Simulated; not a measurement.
# Calculations on C₂H₆FNS

Part 1: Relaxation

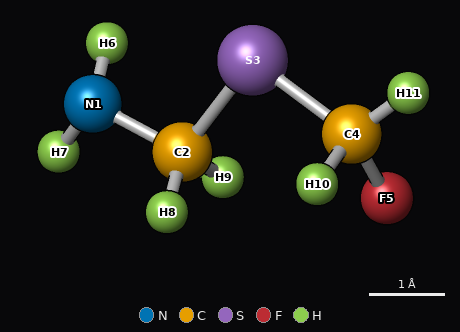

This is the input geometry for a relaxation of C₂H₆FNS. Style: ball-and-stick. Shown at a tilt.

The run was meant to prepare an end point of a later path (inversion) calculation, from a guessed geometry; whether the relaxed structure still is that end point isn't judged here.

The calculation used RKS PBE0-D4/6-31G*.

Input file:
```yaml
crystal:
  periodic: [false, false, false]
  atoms:
    - { symbol: "N", position_ang: [-0.4559, 1.477, 1.4013] }
    - { symbol: C, position_ang: [-0.3988, 0.6375, 0.2426] }
    - { symbol: S, position_ang: [0.812, -0.6147, 0.5876] }
    - { symbol: C, position_ang: [0.6203, -1.6576, -0.8331] }
    - { symbol: F, position_ang: [0.5218, -0.9235, -1.9779] }
    - { symbol: H, position_ang: [0.4362, 1.8324, 1.6442] }
    - { symbol: H, position_ang: [-0.9847, 2.3641, 1.1253] }
    - { symbol: H, position_ang: [-1.3266, 0.1914, 0.0425] }
    - { symbol: H, position_ang: [-0.0854, 1.229, -0.5957] }
    - { symbol: H, position_ang: [-0.409, -2.1859, -0.711] }
    - { symbol: H, position_ang: [1.3355, -2.4068, -0.9053] }
basis:
  gaussian: { orbitals: "6-31G*" }
hamiltonian:
  xc: pbe0
  dispersion: d4
relax:
  f_tol: 0.015
  max_steps: 40
```

Run as
```bash
dft run input.yaml --threads 1 --pin off --max-ram 2048MiB --backend cpu --events-out ev --progress --plain --runs-dir out
```

> Predict the outcome.

Over 10 accepted moves (11 points after the start) the energy falls by 12.8 kcal/mol. Largest force component: 4.5 eV/Å at the start, 0.005 eV/Å at the end. The line search rejected the trial step at point 5 of the run, counted from 0. F5 moves most after the best rigid fit: 0.70 Å. Largest moves by element: F 0.70 Å, H 0.62 Å, S 0.31 Å, N 0.24 Å, C 0.23 Å. Some distances before and after: C4–H10 1.163 → 1.096 Å, C4–H11 1.038 → 1.095 Å, C2–S3 1.776 → 1.831 Å, N1–H7 1.069 → 1.015 Å. Bond angles that change, for instance: N1–C2–H9 108.7° → 116.1°, S3–C4–H11 113.9° → 106.9°, H6–N1–H7 102.2° → 108.0°. Among other motions, groups turn about C2–S3 by about 35°, N1–C2 by about 20°. Cost: 57 s on 1 thread of Arm Neoverse V2, with other jobs on the host, peak memory 0.19 GiB.

Final geometry:

```xyz
11

N    -0.2613    1.6013    1.3320
C    -0.5428    0.5424    0.3941
S     0.6314   -0.8199    0.7361
C     0.6233   -1.5918   -0.8839
F     1.1996   -0.7943   -1.8491
H     0.6117    2.0618    1.0943
H    -0.9997    2.2975    1.3106
H    -1.5672    0.1929    0.5591
H    -0.4241    0.7952   -0.6704
H    -0.3989   -1.8199   -1.2054
H     1.1933   -2.5223   -0.7968
```

The end point in the same view:

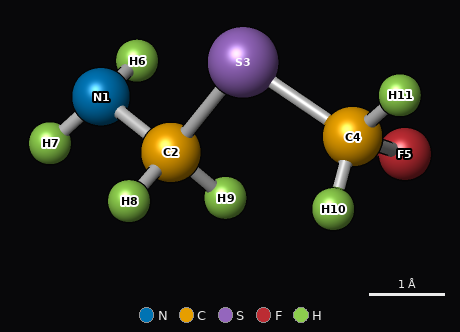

Part 2: Relaxation

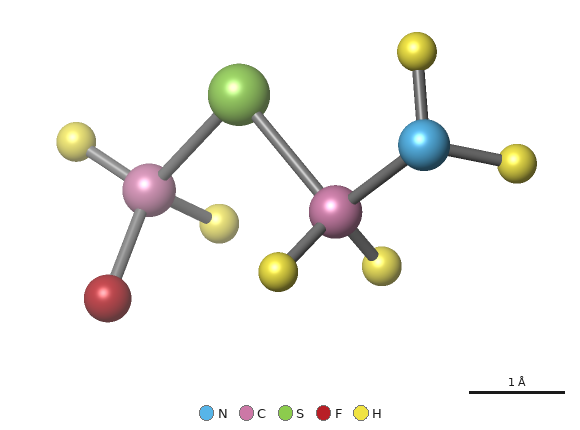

C$_{2}$H$_{6}$FNS, before the relaxation. Style: ball-and-stick. Shown from a free direction.

The run was meant to prepare an end point of a later path (inversion) calculation, from a guessed geometry; whether the relaxed structure still is that end point isn't judged here.

All numbers below come from RKS PBE0-D4/6-31G* in the program.

Input
```yaml
crystal:
  periodic: [false, false, false]
  atoms:
    - { symbol: "N", position_ang: [-0.4559, 1.477, 1.4013] }
    - { symbol: C, position_ang: [-0.3988, 0.6375, 0.2426] }
    - { symbol: S, position_ang: [0.812, -0.6147, 0.5876] }
    - { symbol: C, position_ang: [0.6203, -1.6576, -0.8331] }
    - { symbol: F, position_ang: [0.5218, -0.9235, -1.9779] }
    - { symbol: H, position_ang: [0.10939, 1.13003, 2.13697] }
    - { symbol: H, position_ang: [-1.43928, 1.38714, 1.81073] }
    - { symbol: H, position_ang: [-1.3266, 0.1914, 0.0425] }
    - { symbol: H, position_ang: [-0.0854, 1.229, -0.5957] }
    - { symbol: H, position_ang: [-0.409, -2.1859, -0.711] }
    - { symbol: H, position_ang: [1.3355, -2.4068, -0.9053] }
basis:
  gaussian: { orbitals: "6-31G*" }
hamiltonian:
  xc: pbe0
  dispersion: d4
relax:
  f_tol: 0.015
  max_steps: 40
output:
  orbitals: {}
```

Launched with:
```bash
dft run input.yaml --threads 1 --pin off --max-ram 2048MiB --backend cpu --events-out ev --progress --plain --runs-dir out
```

> Where does the relaxation end?

The energy falls by 72.8 kJ/mol in 10 geometry steps. The largest force component goes from 4.4 to 0.012 eV/Å. The largest move after the best rigid fit is that of H6, 0.97 Å. By element the largest moves are H 0.97 Å, F 0.70 Å, S 0.37 Å, C 0.25 Å, N 0.21 Å. Near-neighbour distances that change, for instance: C2–S3 1.776 → 1.858 Å, C4–H10 1.163 → 1.096 Å, C4–H11 1.038 → 1.095 Å, N1–H7 1.069 → 1.015 Å. Among the angles between lasting bonds that change: N1–C2–S3 106.5° → 113.7°, S3–C4–H11 113.9° → 107.5°, H6–N1–H7 102.2° → 107.8°. Among other motions, groups turn about N1–C2 by about 60°.

The structure at the end:

```xyz
11

N    -0.6662    1.4946    1.4041
C    -0.5872    0.5242    0.3593
S     0.5839   -0.8715    0.7242
C     0.5965   -1.6536   -0.8914
F     1.2033   -0.8647   -1.8436
H     0.2411    1.9130    1.5836
H    -0.9936    1.0803    2.2709
H    -1.5796    0.0998    0.1782
H    -0.2351    0.9951   -0.5616
H    -0.4264   -1.8587   -1.2280
H     1.1472   -2.5948   -0.7969
```

The end point in the same view:

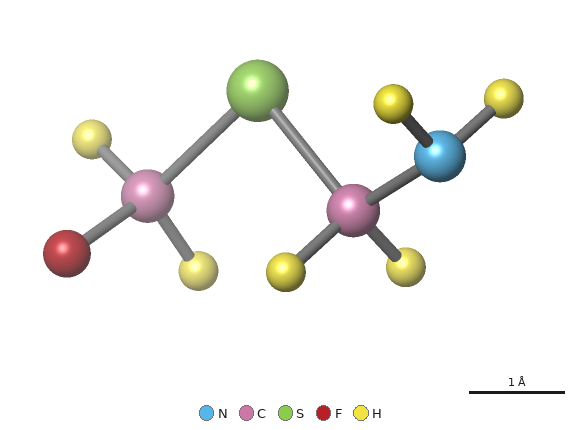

Part 3: Path

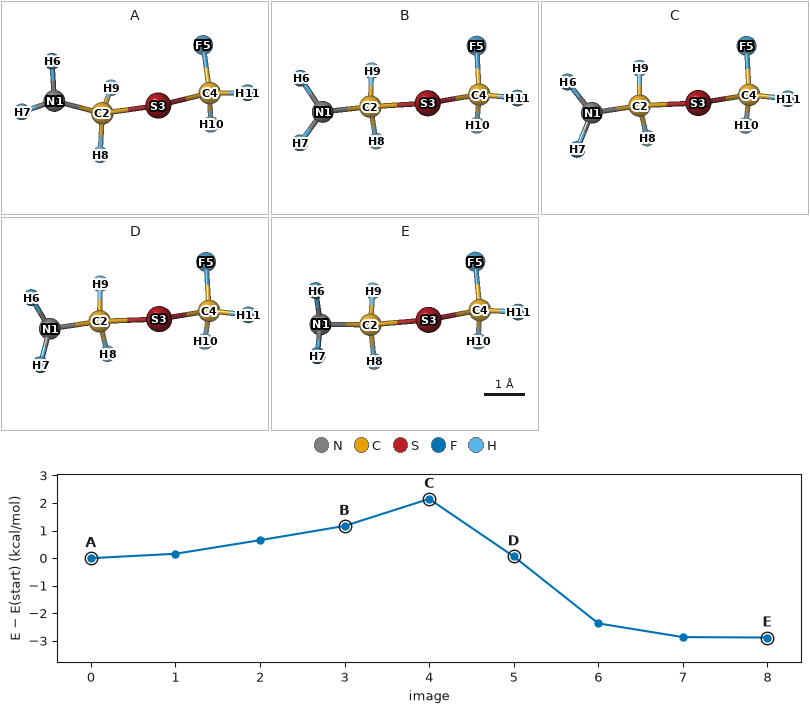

A nudged-elastic-band calculation for C2H6FNS. Images are numbered from 0 (start) to 8 (end). Frames A to E are images 0, 3, 4, 5, 8. The picture is a ball-and-stick view, seen at a tilt.

Computed with RKS PBE0-D4/6-31G* in the program. Run with 7 movable images; climbing image; force threshold 0.03 eV/Å; iteration limit 35; starting path by image-dependent pair potential.

### Describe the mechanism and the energy profile.

The motion is an umbrella inversion at N1. No bond forms or breaks between the ends. Among the angles between lasting bonds that change up to the highest image: C2–N1–H6 110.4° → 120.3°, H6–N1–H7 108.0° → 117.3°. The highest point, image 4, lies 2.15 kcal/mol above the start and 5.03 kcal/mol above the end; the end is at −2.88 kcal/mol relative to the start. The band converged in 12 iterations, with a climbing image at the top. At the top, the vibrational analysis gives one imaginary mode (553i cm⁻¹), as a transition state must have.
